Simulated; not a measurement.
Consider C$_{3}$HFNa (charge +1).

```xyz
6

C    -0.5399    0.4275    1.6501
C     0.3183    0.0422   -0.7879
C    -0.0642    0.2240    0.4026
F     0.2268    0.3939    2.6854
Na    1.1268   -0.3154   -3.0285
H    -1.5943    0.6346    1.8903
```

Geometry: r2SCAN-D4/def2-SVP.

Level of theory: isolated molecule in a Gaussian basis; Kohn-Sham density functional theory, functional PBE0.

> Predict the electron density and electron localisation function between the atoms.

C–C (1.26 Å): ρ is about 2.7 e/Å³ halfway; the ELF peaks at about 0.90 between the atoms; a multiple bond.
C–F (1.29 Å): ρ at the midpoint is about 2.7 e/Å³; the ELF peaks at about 0.85 between the atoms, as expected for a polar covalent bond.
C–Na (2.41 Å): the density is about 0.22 e/Å³ at the midpoint; the ELF peaks at about 1 in the valence shell of C, 0.8 Å from its nucleus, and is about 0.50 at the midpoint.
C–H (1.10 Å): ρ is about 2.2 e/Å³ halfway; the ELF climbs to about 1 towards the hydrogen, as it does in any bond to H (an ordinary covalent bond to hydrogen).

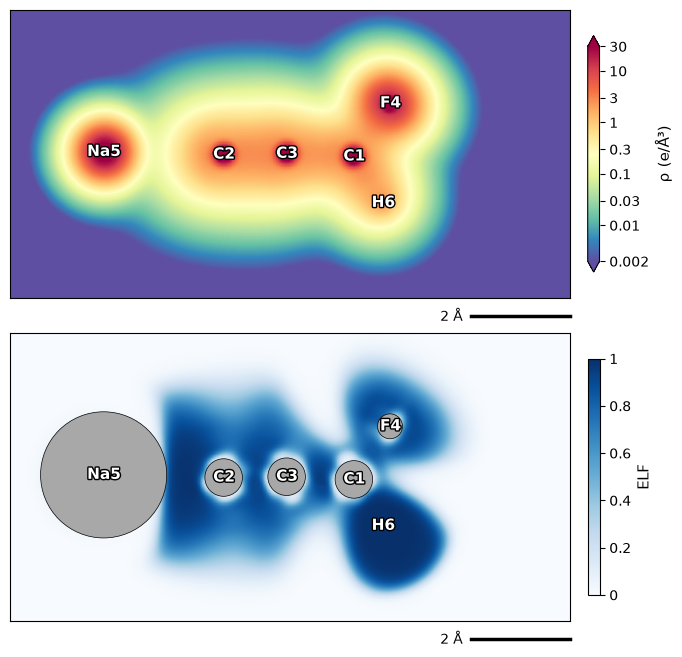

Computed electron density and electron localisation function on the molecular plane, in this order. Grey discs cover the atomic cores in the ELF map. 

Timing: the run behind this (6 atoms in its input) took 5.4 s of wall time on 2 threads of Arm Neoverse V1. Command: `dft run input.yaml --threads 2 --pin off --max-ram 4350MiB --events-out events.jsonl --progress --plain --runs-dir runs`. The host was shared with other jobs. The program was a development build.
